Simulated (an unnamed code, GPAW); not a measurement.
**Cutoff, mesh and smearing for blue phosphorene bilayer, AA**

How do cutoff, mesh, smearing and the dipole layer change the work function of blue phosphorene bilayer, AA? Where a layer proves gapped, the work function hangs on where the smearing puts the Fermi level, and the band edges take its place.

Calculated with GPAW 26.7.0 and the unnamed code; unnamed-code plane waves; layer without images along its normal, relaxation of atoms and in-plane cell, with D3(BJ) dispersion, in the first sound run; inputs show where later runs differ.

### 1. Set-up

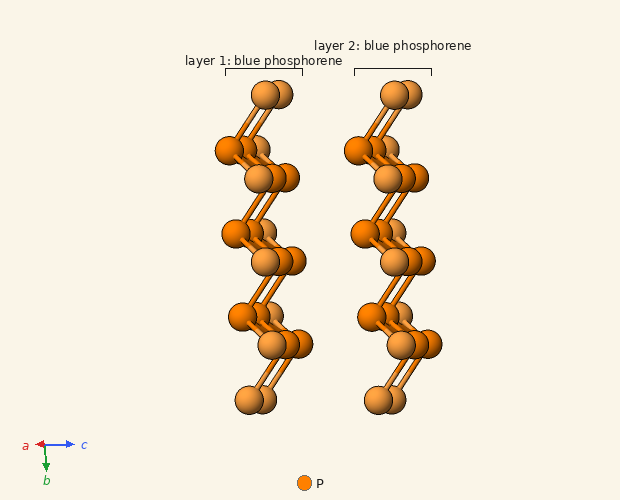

The starting structure, seen from the side, with the c axis across the page (phosphorus orange). 2×3×1 cells are drawn. Some periodic images of atoms are drawn too.

The cell holds 4 atoms: 4 P. Its edges and angles: a = 3.280 Å, b = 3.280 Å, c = 23.680 Å, α = 90.0°, β = 90.0°, γ = 120.0°. Regions: layer 1: blue phosphorene, 2 atoms (2 P); layer 2: blue phosphorene, 2 atoms (2 P). Vacuum lies along c.

### 2. Relaxing the atoms

The atoms are relaxed first, since the surface dipole, and with it the work function, follows the positions of the outer layers.

Contents of input.yaml:

```yaml
crystal:
  lattice:
    - [3.28, 0.0, 0.0]
    - [-1.64, 2.8405633244, 0.0]
    - [0.0, 0.0, 23.6799999985]
  atoms:
    - { symbol: P, position: [0.6666666667, 0.3333333333, 0.3800675676] }
    - { symbol: P, position: [0.3333333333, 0.6666666667, 0.4324324324] }
    - { symbol: P, position: [0.6666666667, 0.3333333333, 0.5675675676] }
    - { symbol: P, position: [0.3333333333, 0.6666666667, 0.6199324324] }
  periodic: [true, true, false]
kpoints:
  mp_grid: { grid: [12, 12, 1] }
hamiltonian:
  xc: pbe
  dispersion: d3bj
scf:
  occupations: { method: fermi_dirac, width: 0.05 }
relax:
  f_tol: 0.01
  max_steps: 90
  cell: {}
```

On the command line:

```sh
dft run input.yaml --threads 4 --pin off --max-ram 8192MiB --backend cpu --events-out ev --progress --plain --runs-dir out
```

Numbers of over 12 decimals in the logs are rounded to 6 here.

The program printed:

```text
Warning: crystal.periodic: the lattice vector that does not repeat stood 0.000° off the slab's normal, 23.680 Å along it as the deck builds it. The run solves the slab on a vector along the normal, 35.160 Å long, with every atom where it was (on the deck's vector they left 18.00 Å outside them, and the widest stretch free of ions among them is 3.20 Å). A fractional position that the run reports is one of the run's ce [...]
crystal.periodic: the lattice vector that does not repeat stood 0.000° off the slab's normal, 23.680 Å along it as the deck builds it. The run solves the slab on a vector along the normal, 35.160 Å long, with every atom where it was (on the deck's vector they left 18.00 Å outside them, and the widest stretch free of ions among them is 3.20 Å). A fractional position that the run reports is one of the run's cell, which [...]
Engine: dft, x86_64-unknown-linux-gnu
Pseudopotentials: kind: paw
Pseudopotential: P, paw, valence charge 5, recommended cutoff 420 eV (normal), P.paw
Functional definition: PBE
  parameter kappa = 0.804
  parameter beta = 0.066725
  exchange = pbe_x(kappa = kappa, mu = beta*pi^2/3)
  correlation = pbe_c(beta = beta)
Crystal: 4 atoms, lattice volume = 327.587 Å³
Basis set: ecut = 420 eV, 6537 PW (Γ), exchange–correlation on 48×48×480 points (8 copies of the dense FFT grid, shifted against one another)
Bands: 14, of which v1, the nominal top of the filled ones, is band 10 counted from 1 (9 counted from 0)
Symmetry: 12 space group operations
Space group: P-3m1 (ITA 164), of the structure as read, at distance tolerance 6.9e-5 Å
k-points: 19 of 144
Non-local potential: P, projectors of the file, l = 0: 2, l = 1: 2, l = 2: 2
PAW form: soft (Blöchl's): semilocal exchange-correlation on the pseudo side does not see the compensation charge
PAW one-centre angular grid: P, 110 points (default); XC on 64 Gauss nodes
Initial density: superposition of atomic densities (neutral atoms: chi_scale 0, normalization atom), corrected by the library's trained network
Initial wavefunctions: pseudopotential atomic-orbital guess
Functional: x = pbe(κ = 0.804, μ = 0.219515), c = pbe(β = 0.066725)
SCF iter   1: F=—  HF=-3023.674033 eV  |F-HF|=—  |Δ(HF+E_count)|=         —  Δρ=1.41e-3  dr2=4.06e-2  ethr=1.77e-3  ⟨swp⟩=12.5  Hψ=2920  notcnv=0
preconditioner: auto → Resta (q_TF=auto, 1.712 Å⁻¹)  ε∞=2.1  [insulator: Δε(μ)=1.011 eV  Ē_g=8.764 eV  σ=0.050 eV  W_gap=1.00  n_scr=18 (ndim 8)  ℏωp=9.2 eV  f_vac=0.713  D(μ)=0.00/eV (n_scr^D=0)  ε∞_Penn≈2.1  vacuum switching on, ρ_ref=5.6e-3 e/Å³]
SCF iter   2: F=—  HF=-3023.672912 eV  |F-HF|=—  |Δ(HF+E_count)|=   1.12e-3  Δρ=1.40e-3  dr2=3.32e-2  ethr=2.03e-4  ⟨swp⟩=4.2  Hψ=729  notcnv=0
SCF iter   3: F=—  HF=-3023.668587 eV  |F-HF|=—  |Δ(HF+E_count)|=   4.33e-3  Δρ=5.40e-4  dr2=1.39e-3  ethr=1.66e-4  ⟨swp⟩=2.2  Hψ=426  notcnv=0
SCF iter   4: F=—  HF=-3023.668674 eV  |F-HF|=—  |Δ(HF+E_count)|=   8.73e-5  Δρ=1.29e-4  dr2=8.21e-5  ethr=6.96e-6  ⟨swp⟩=3.2  Hψ=580  notcnv=0
SCF iter   5: F=—  HF=-3023.668661 eV  |F-HF|=—  |Δ(HF+E_count)|=   1.34e-5  Δρ=4.06e-5  dr2=1.17e-5  ethr=4.11e-7  ⟨swp⟩=2.9  Hψ=551  notcnv=0
SCF iter   6: F=—  HF=-3023.668661 eV  |F-HF|=—  |Δ(HF+E_count)|=   3.49e-7  Δρ=1.03e-5  dr2=9.94e-7  ethr=5.85e-8  ⟨swp⟩=2.8  Hψ=521  notcnv=0
SCF iter   7: F=-3023.668661 eV  HF=-3023.668661 eV  |F-HF|=2.06e-8  |Δ(HF+E_count)|=   9.52e-8  Δρ=2.15e-6  dr2=3.80e-8  ethr=5.00e-10  ⟨swp⟩=5.5  Hψ=1636  notcnv=0
SCF 1 converged in 7 iterations: F = -3023.668661 eV  dr2 = 3.80e-8
  greatest PAW one-centre occupation: 0.818 electrons in one spin orbital (limit 2), on the P atom at site 3 (counted from 0), in its partial waves of l = 0
relax step   1: F+E_penalty+E_count = -3023.66866076 eV  Δ(F+E_penalty+E_count) = +0.000e0 eV  max|allowed force component| = 1.549e-2 eV/Å  Δτ_max = 0.0000 Å  P = -1.422 N/m  Ω = 327.587 Å³  fix = [c, alpha, beta]  reactions: c -0.000 N/m  (7 SCF iters, dr2 threshold 1.00e-7 eV, accepted)
Crystal: 4 atoms, lattice volume = 321.628 Å³
Basis set: ecut = 420 eV, 6417 PW (Γ), exchange–correlation on 48×48×480 points (8 copies of the dense FFT grid, shifted against one another)
Initial density: handed on by an earlier stage of this run
Initial wavefunctions: those handed on with the density
iter 1 solved again at ethr=2.75e-4 eV; its pass at ethr=3.10e-3 eV (dr2=5.51e-2 eV) is discarded
SCF iter   1: F=—  HF=-3023.669372 eV  |F-HF|=—  |Δ(HF+E_count)|=         —  Δρ=5.44e-3  dr2=5.64e-2  ethr=2.75e-4  ⟨swp⟩=2.6  Hψ=3228  notcnv=0
preconditioner: auto → Resta (q_TF=auto, 1.717 Å⁻¹)  ε∞=2.1  [insulator: Δε(μ)=0.537 eV  Ē_g=8.815 eV  σ=0.050 eV  W_gap=0.99  n_scr=18 (ndim 8)  ℏωp=9.3 eV  f_vac=0.718  D(μ)=0.01/eV (n_scr^D=0)  ε∞_Penn≈2.1  vacuum switching on, ρ_ref=5.6e-3 e/Å³]
SCF iter   2: F=—  HF=-3023.665769 eV  |F-HF|=—  |Δ(HF+E_count)|=   3.60e-3  Δρ=2.75e-3  dr2=1.78e-2  ethr=2.75e-4  ⟨swp⟩=2.7  Hψ=443  notcnv=0
SCF iter   3: F=—  HF=-3023.667145 eV  |F-HF|=—  |Δ(HF+E_count)|=   1.38e-3  Δρ=1.42e-3  dr2=1.90e-2  ethr=8.90e-5  ⟨swp⟩=3.3  Hψ=562  notcnv=0
SCF iter   4: F=—  HF=-3023.665180 eV  |F-HF|=—  |Δ(HF+E_count)|=   1.97e-3  Δρ=1.69e-4  dr2=1.09e-4  ethr=8.90e-5  ⟨swp⟩=2.4  Hψ=373  notcnv=0
SCF iter   5: F=—  HF=-3023.665174 eV  |F-HF|=—  |Δ(HF+E_count)|=   6.00e-6  Δρ=3.47e-5  dr2=3.88e-6  ethr=5.47e-7  ⟨swp⟩=3.8  Hψ=622  notcnv=0
SCF iter   6: F=-3023.665174 eV  HF=-3023.665174 eV  |F-HF|=1.99e-7  |Δ(HF+E_count)|=   5.56e-7  Δρ=1.05e-5  dr2=3.63e-7  ethr=2.00e-9  ⟨swp⟩=7.9  Hψ=1553  notcnv=0
SCF 2 converged in 6 iterations: F = -3023.665174 eV  dr2 = 3.63e-7
  greatest PAW one-centre occupation: 0.819 electrons in one spin orbital (limit 2), on the P atom at site 3 (counted from 0), in its partial waves of l = 0
relax step   2: F+E_penalty+E_count = -3023.66517414 eV  Δ(F+E_penalty+E_count) = +3.487e-3 eV  max|allowed force component| = 2.881e-1 eV/Å  Δτ_max = 0.1450 Å  P = +0.065 N/m  Ω = 321.628 Å³  energy of the carried Pulay correction = +1.875e-4 eV  fix = [c, alpha, beta]  (6 SCF iters, dr2 threshold 4.00e-7 eV, rejected (line search))
Crystal: 4 atoms, lattice volume = 321.107 Å³
Basis set: ecut = 420 eV, 6393 PW (Γ), exchange–correlation on 48×48×480 points (8 copies of the dense FFT grid, shifted against one another)
iter 1 solved again at ethr=2.84e-4 eV; its pass at ethr=3.10e-3 eV (dr2=5.68e-2 eV) is discarded
SCF iter   1: F=—  HF=-3023.678714 eV  |F-HF|=—  |Δ(HF+E_count)|=         —  Δρ=5.45e-3  dr2=5.71e-2  ethr=2.84e-4  ⟨swp⟩=2.2  Hψ=3148  notcnv=0
preconditioner: auto → Resta (q_TF=auto, 1.718 Å⁻¹)  ε∞=2.1  [insulator: Δε(μ)=1.056 eV  Ē_g=8.832 eV  σ=0.050 eV  W_gap=1.00  n_scr=18 (ndim 8)  ℏωp=9.3 eV  f_vac=0.708  D(μ)=0.00/eV (n_scr^D=0)  ε∞_Penn≈2.1  vacuum switching on, ρ_ref=5.7e-3 e/Å³]
SCF iter   2: F=—  HF=-3023.676203 eV  |F-HF|=—  |Δ(HF+E_count)|=   2.51e-3  Δρ=2.75e-3  dr2=2.11e-2  ethr=2.84e-4  ⟨swp⟩=2.3  Hψ=433  notcnv=0
SCF iter   3: F=—  HF=-3023.677382 eV  |F-HF|=—  |Δ(HF+E_count)|=   1.18e-3  Δρ=1.52e-3  dr2=2.14e-2  ethr=1.06e-4  ⟨swp⟩=2.6  Hψ=498  notcnv=0
SCF iter   4: F=—  HF=-3023.675261 eV  |F-HF|=—  |Δ(HF+E_count)|=   2.12e-3  Δρ=1.80e-4  dr2=1.05e-4  ethr=1.06e-4  ⟨swp⟩=2.2  Hψ=381  notcnv=0
SCF iter   5: F=—  HF=-3023.675397 eV  |F-HF|=—  |Δ(HF+E_count)|=   1.36e-4  Δρ=3.67e-5  dr2=6.60e-6  ethr=5.23e-7  ⟨swp⟩=3.5  Hψ=628  notcnv=0
SCF iter   6: F=—  HF=-3023.675393 eV  |F-HF|=—  |Δ(HF+E_count)|=   4.13e-6  Δρ=9.83e-6  dr2=3.29e-7  ethr=3.30e-8  ⟨swp⟩=3.2  Hψ=558  notcnv=0
SCF iter   7: F=—  HF=-3023.675376 eV  |F-HF|=—  |Δ(HF+E_count)|=   1.68e-5  Δρ=2.95e-6  dr2=3.27e-8  ethr=1.65e-9  ⟨swp⟩=3.1  Hψ=579  notcnv=0
SCF iter   8: F=—  HF=-3023.675376 eV  |F-HF|=—  |Δ(HF+E_count)|=   1.92e-9  Δρ=5.28e-7  dr2=1.06e-9  ethr=1.64e-10  ⟨swp⟩=2.9  Hψ=544  notcnv=0
SCF iter   9: F=—  HF=-3023.675376 eV  |F-HF|=—  |Δ(HF+E_count)|=  3.19e-10  Δρ=1.24e-7  dr2=6.68e-11  ethr=5.29e-12  ⟨swp⟩=2.8  Hψ=579  notcnv=0
SCF iter  10: F=-3023.675376 eV  HF=-3023.675376 eV  |F-HF|=1.46e-11  |Δ(HF+E_count)|=  1.90e-10  Δρ=1.20e-8  dr2=7.68e-13  ethr=1.00e-12  ⟨swp⟩=9.3  Hψ=1794  notcnv=0
SCF 3 converged in 10 iterations: F = -3023.675376 eV  dr2 = 7.68e-13
relax step   3: F+E_penalty+E_count = -3023.67537597 eV  Δ(F+E_penalty+E_count) = -6.715e-3 eV  max|allowed force component| = 6.295e-2 eV/Å  Δτ_max = 0.0061 Å  P = +0.226 N/m  Ω = 321.107 Å³  energy of the carried Pulay correction = +2.040e-4 eV  fix = [c, alpha, beta]  reactions: c +0.000 N/m  (10 SCF iters, accepted)
[...]
relax step   4: F+E_penalty+E_count = -3023.67642447 eV  Δ(F+E_penalty+E_count) = -1.048e-3 eV  max|allowed force component| = 4.327e-2 eV/Å  Δτ_max = 0.0493 Å  P = +0.071 N/m  Ω = 322.318 Å³  energy of the carried Pulay correction = +1.656e-4 eV  fix = [c, alpha, beta]  reactions: c +0.000 N/m  (6 SCF iters, dr2 threshold 2.48e-7 eV, accepted)
[...]
relax step   5: F+E_penalty+E_count = -3023.67657411 eV  Δ(F+E_penalty+E_count) = -1.496e-4 eV  max|allowed force component| = 3.531e-3 eV/Å  Δτ_max = 0.0117 Å  P = -0.000 N/m  Ω = 322.351 Å³  energy of the carried Pulay correction = +1.646e-4 eV  fix = [c, alpha, beta]  reactions: c -0.000 N/m  (5 SCF iters, dr2 threshold 1.17e-7 eV, accepted)
Initial wavefunctions: pseudopotential atomic-orbital guess (no wavefunctions were taken with the density)
iter 1 solved again at ethr=4.11e-7 eV; its pass at ethr=3.10e-3 eV (dr2=8.22e-5 eV) is discarded
SCF iter   1: F=—  HF=-3023.676455 eV  |F-HF|=—  |Δ(HF+E_count)|=         —  Δρ=7.09e-6  dr2=7.31e-8  ethr=4.11e-7  ⟨swp⟩=5.3  Hψ=4187  notcnv=0
eigensolver tolerance schedule: the retry pair's looser diagonalisation over-reported the residual by 1122.96 of it (diagonalisation noise at 0.17 of the residual, at the tolerance the schedule requests for it); recorded, not acted on — ethr = c·dr2/N_el stays at c = 1.0e-1
SCF iter   2: F=—  HF=-3023.676438 eV  |F-HF|=—  |Δ(HF+E_count)|=   1.71e-5  Δρ=3.45e-6  dr2=1.67e-8  ethr=3.66e-10  ⟨swp⟩=4.4  Hψ=821  notcnv=0
SCF iter   3: F=—  HF=-3023.676438 eV  |F-HF|=—  |Δ(HF+E_count)|=   2.68e-8  Δρ=1.19e-6  dr2=2.75e-8  ethr=8.37e-11  ⟨swp⟩=3.1  Hψ=537  notcnv=0
SCF iter   4: F=—  HF=-3023.676438 eV  |F-HF|=—  |Δ(HF+E_count)|=   2.65e-9  Δρ=4.14e-7  dr2=3.58e-10  ethr=8.37e-11  ⟨swp⟩=2.6  Hψ=388  notcnv=0
SCF iter   5: F=—  HF=-3023.676438 eV  |F-HF|=—  |Δ(HF+E_count)|=  6.06e-10  Δρ=1.58e-7  dr2=3.86e-11  ethr=1.79e-12  ⟨swp⟩=3.3  Hψ=572  notcnv=0
SCF iter   6: F=-3023.676438 eV  HF=-3023.676438 eV  |F-HF|=3.23e-11  |Δ(HF+E_count)|=  1.16e-10  Δρ=2.30e-8  dr2=1.75e-12  ethr=1.00e-12  ⟨swp⟩=9.2  Hψ=1782  notcnv=0
SCF 6 converged in 6 iterations: F = -3023.676438 eV  dr2 = 1.75e-12
relax step   6: F+E_penalty+E_count = -3023.67643753 eV  Δ(F+E_penalty+E_count) = +1.366e-4 eV  max|allowed force component| = 3.537e-3 eV/Å  Δτ_max = 0.0000 Å  P = -0.005 N/m  Ω = 322.351 Å³  fix = [c, alpha, beta]  reactions: c -0.000 N/m  stress off target by 5.02e-3 N/m on what of the cell is left free  SCF on the basis re-selected at this cell (its energy is not comparable with the rows above)  (6 SCF iters)
basis re-selected at this cell: Δ(F+E_penalty+E_count) = +1.366e-4 eV, ΔP = -0.005 N/m vs the last step (what re-selecting the basis moved, of the pressure what is left beyond the Pulay correction that the steps carried, after the strain that the cell walked since its last selection, with what the two solves' SCF thresholds leave and, on support functions, any second-order correction that the steps lacked; it is no m [...]
SCF converged after 6 iterations
Free energy (F): -3023.676438 eV
Harris-Foulkes:  -3023.676438 eV  (|F-HF|=3.23e-11)
Internal energy: -3023.676426 eV  (E = F + TS)
E sigma→0 (E₀):  -3023.676432 eV
Entropy (-TS):   -0.000011 eV (-0.003 meV/atom)
Fermi energy:    -4.987982 eV
--- Per-component energies (eV) ---
  E_band       = -228.731486
  E_kinetic    = 279.010637
  E_local      = -24368.342841  (includes V_loc(G=0)·N_el)
  E_nonlocal   = 136.104598
  E_hartree    = 11997.846031
  E_xc         = -244.466202
  E_vxc        = -241.021031  (∫ρ·V_xc dr)
  E_paw        = -2277.382318  (= ΣΔE_a)
  E_vpaw       = -30.174898  (= ΣTr[D̂ρ^β])
  E_aug_tail   = 0.000013  (compensation charges beyond the density's cutoff)
  E_ewald      = 11454.648812
  E_disp       = -1.095157  (pairwise vdW)
  E_smearing   = -0.000011  (= −TS)
  E_closure    = 0.000000  (closes the sum)
  Σ components = -3023.676438   (vs F -3023.676438, Δ=0.00e0)
--- Forces (eV/Å), atoms counted from 1 ---
  atom   1  P     -0.00000000     0.00000000    -0.00248729
  atom   2  P      0.00000000    -0.00000000     0.00353729
  atom   3  P     -0.00000000     0.00000000    -0.00353729
  atom   4  P      0.00000000    -0.00000000     0.00248729
  max |Σ_I F_I| component: 8.67e-19 eV/Å
--- 2D stress c σ (N/m, compression-positive) ---
       -0.005017      -0.000000      -0.000000
       -0.000000      -0.005017      -0.000000
       -0.000000      -0.000000      -0.000000
  P = ½ c Tr σ = -0.0050 N/m
--- Relaxed structure (5 steps of the walk, 4 accepted, 1 SCFs on fresh bases) ---
  F+E_penalty+E_count = -3023.67643753 eV   max|allowed force component| = 3.537e-3 eV/Å   (the final SCF, on the basis selected at the relaxed cell)
  cell:  # Å, volume = 322.3508 Å³
    - [3.253679, 0.0, 0]
    - [-1.626839, 2.817768, 0]
    - [0, 0, 35.160000]
  atoms:
    - { symbol: P, position: [0.666667, 0.333333, 0.256923] }
    - { symbol: P, position: [0.333333, 0.666667, 0.292335] }
    - { symbol: P, position: [0.666667, 0.333333, 0.381158] }
    - { symbol: P, position: [0.333333, 0.666667, 0.416570] }
```

The job ended after 12 s (4 threads of Intel Xeon Platinum 8488C (Sapphire Rapids), shared host; peak memory 0.63 GiB; 42 s of CPU time).

Relaxation path:

```
step  energy less that of the first step (eV)  largest force component (eV/Å)  volume (Å³)
   1                                   0.0000                          0.0155       327.59
   2                                   0.0035                          0.2881       321.63
   3                                  -0.0067                          0.0630       321.11
   4                                  -0.0078                          0.0433       322.32
   5                                  -0.0079                          0.0035       322.35
  6*                                  -0.0078                          0.0035       322.35
```

Relaxation steps marked * repeat the geometry before them on a plane-wave basis chosen anew for their cell, so energy and pressure can jump there. Relaxation step 2 was tried and not accepted.

The run keeps the 12 symmetry operations that it works with, so distortions that break them were not tested.

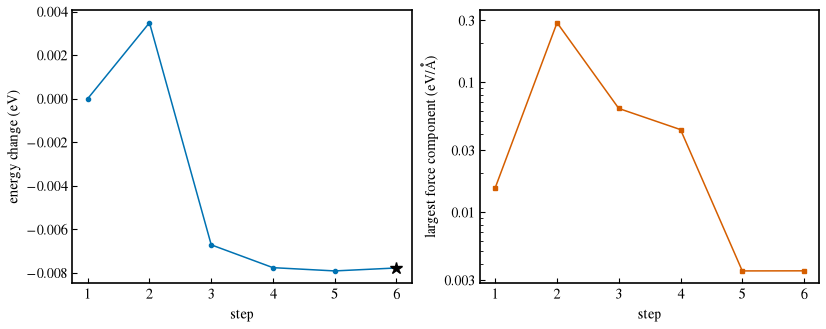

Energy and largest force along the relaxation. Stars mark steps on a basis chosen anew.

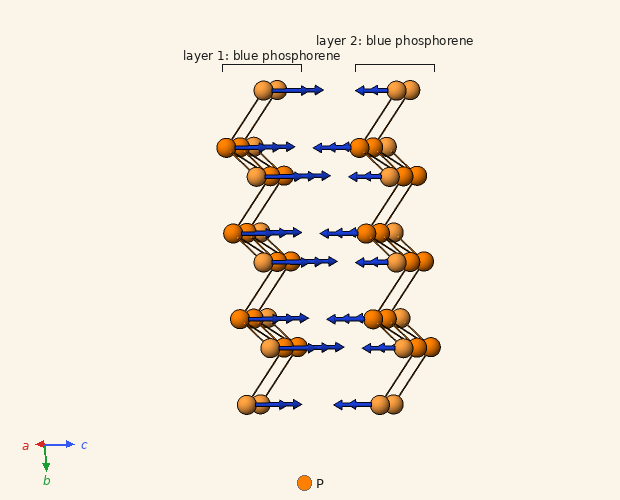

Displacements in the relaxation, exaggerated, measured against the changing cell; the longest in the cell stands for 0.04 Å. 2×3×1 cells are drawn. Some periodic images of atoms are drawn too.

```
cell as run  before  after  change
      a (Å)   3.280  3.254  -0.8 %
      b (Å)   3.280  3.254  -0.8 %
```

The atoms that moved most (Å, along periodic axes as changes of fractional coordinates times the final cell, across vacuum about the mean position):

```
atom     dx     dy      dz  length
  P3  0.000  0.000  -0.038   0.038
  P2  0.000  0.000   0.038   0.038
  P1  0.000  0.000   0.033   0.033
  P4  0.000  0.000  -0.033   0.033
```

The relaxed structure:

```xyz
4
Lattice="3.2537 0.0000 0.0000 -1.6268 2.8178 0.0000 0.0000 0.0000 35.1600" Properties=species:S:1:pos:R:3
P     1.6268    0.9393    9.0334
P     0.0000    1.8785   10.2785
P     1.6268    0.9393   13.4015
P     0.0000    1.8785   14.6466
```

Numbers from this step:

| Property | Result |
| --- | --- |
| free energy | -3023.6764 eV |
| gap by band count | 0.9299 eV |
| symmetry operations | 12 |

The relaxation lowered the energy of the cell by 0.00778 eV.

(Continued in part 2 of 3.)

[Logs are printed without paths, hosts, clocks, repeated set-up lines and the standing remarks that a program may print on its own settings, such as how far it seeks lower states.]

[Hosts, paths, dates, database ids (printed as entryN), source tags and the programs' standing remarks are cut or masked in the printed files.]
